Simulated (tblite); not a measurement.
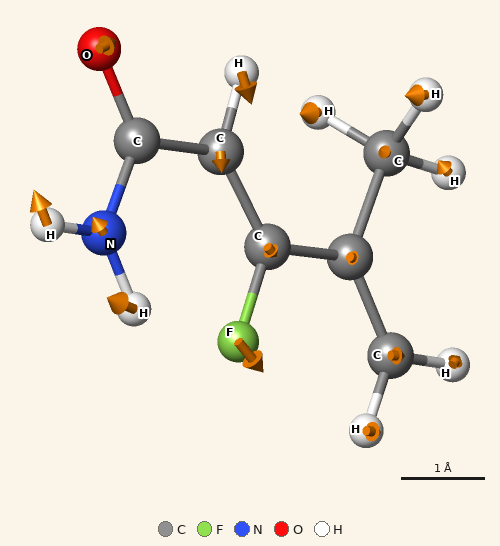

This is a relaxation of C$_{6}$H$_{8}$FNO. The starting structure is drawn; orange arrows show the displacements, 5 times their true length. The two geometries are superimposed by the best rigid fit.

Style: ball-and-stick. Shown from a free direction.

These are results of tblite, GFN2-xTB geometry optimisation, gas phase, not measurements. 

What happened in the run?

Answer. The F atom moves most after the best rigid fit: 0.11 Å. Largest moves by element: F 0.11 Å, H 0.10 Å, O 0.07 Å, N 0.05 Å, C 0.05 Å. Some distances before and after: C–F 1.338 → 1.358 Å, C–H 1.096 → 1.076 Å, C–C 1.516 → 1.498 Å, C–O 1.232 → 1.216 Å. Among the angles between lasting bonds that change: C–C–C 125.7° → 130.2°, C–C–H 122.3° → 118.0°, C–C–F 115.7° → 113.5°. The energy falls by 9.65 kJ/mol in 34 geometry steps. Cost: 0.52 s on 1 thread of Intel(R) Xeon(R) Processor @ 2.70GHz, with other jobs on the host.
